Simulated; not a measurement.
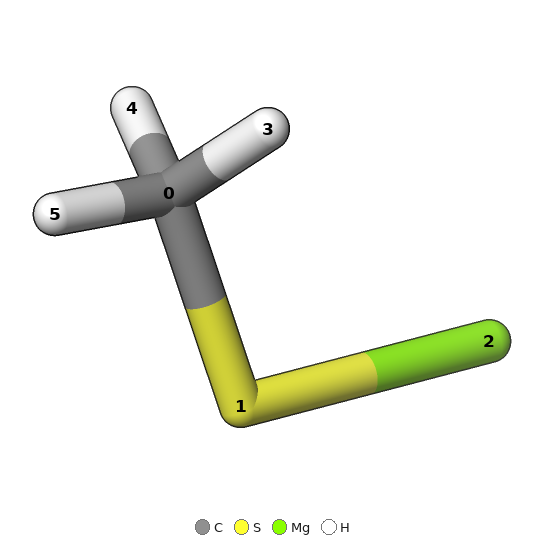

The structure as it stands in the input. Atoms are numbered from 0, in the order of the input.

Input file:

```yaml
crystal:
  periodic: [false, false, false]
  atoms:
    - {symbol: C, position_ang: [-0.352870, 0.384951, -0.328249]}
    - {symbol: S, position_ang: [-0.345756, -1.166410, 0.632858]}
    - {symbol: Mg, position_ang: [1.886667, -1.396207, 1.242981]}
    - {symbol: H, position_ang: [-0.003217, 1.233108, 0.260649]}
    - {symbol: H, position_ang: [0.243390, 0.302442, -1.237046]}
    - {symbol: H, position_ang: [-1.386213, 0.578016, -0.617291]}
basis:
  gaussian: {orbitals: def2-SVP}
magnetization: {spin_polarized: false, initial_magnetization: 1}
hamiltonian: {xc: {name: BLYP}, dispersion: d3bj}
md: {timestep: 0.5 fs, n_steps: 30, ensemble: nve, temperature: 700, initial_velocities: maxwell_boltzmann, seed: 822}
```

It was started with:

```sh
dft run in.yaml --threads 2 --pin off --events-out ev --progress --plain --max-ram 22528MiB --backend cpu
```

Output (its end):

```
mean field -17358.86700083 eV, -637.9265960179 hartree, gradient 1.2e-5 eV, S^2 0.750000; 2 other end points of the search recorded, 0 dependent functions left out
the calculation of the forces begins
reference -17358.86730880 eV, -637.9266073356 hartree; 19, 18 occupied and 46, 47 virtual orbitals, 716 factors
md step    30: t =    15.00 fs  T =   442.8 K  F+E_penalty+E_count = -17359.18858890 eV  E_kin = 0.228944 eV  conserved = -17358.95964500 eV  (62 SCF iters)
Total energy: -17359.18889687 eV, -637.9384254793 hartree
Atom 0 at    -0.327225     0.361818    -0.305430 Å, force     0.431850     0.443393    -2.110883 eV/Å
Atom 1 at    -0.336900    -1.165443     0.643828 Å, force    -0.968481    -0.951902     0.275028 eV/Å
Atom 2 at     1.859496    -1.384925     1.220844 Å, force     0.833954    -0.109637     0.226732 eV/Å
Atom 3 at    -0.128531     1.207173     0.351556 Å, force     0.374005     0.609596     0.034117 eV/Å
Atom 4 at     0.350153     0.317785    -1.239788 Å, force    -0.264803     0.234441     1.258533 eV/Å
Atom 5 at    -1.299755     0.561486    -0.792488 Å, force    -0.406525    -0.225891     0.316472 eV/Å
Dipole moment:     0.352632     0.161139    -0.025682 e Å
```

Self-consistency was reached.

Run time: the run behind this (6 atoms in its input) needed 36 s of wall time on 2 threads of AMD EPYC 7R13. The host was shared with other jobs. The program was a development build.
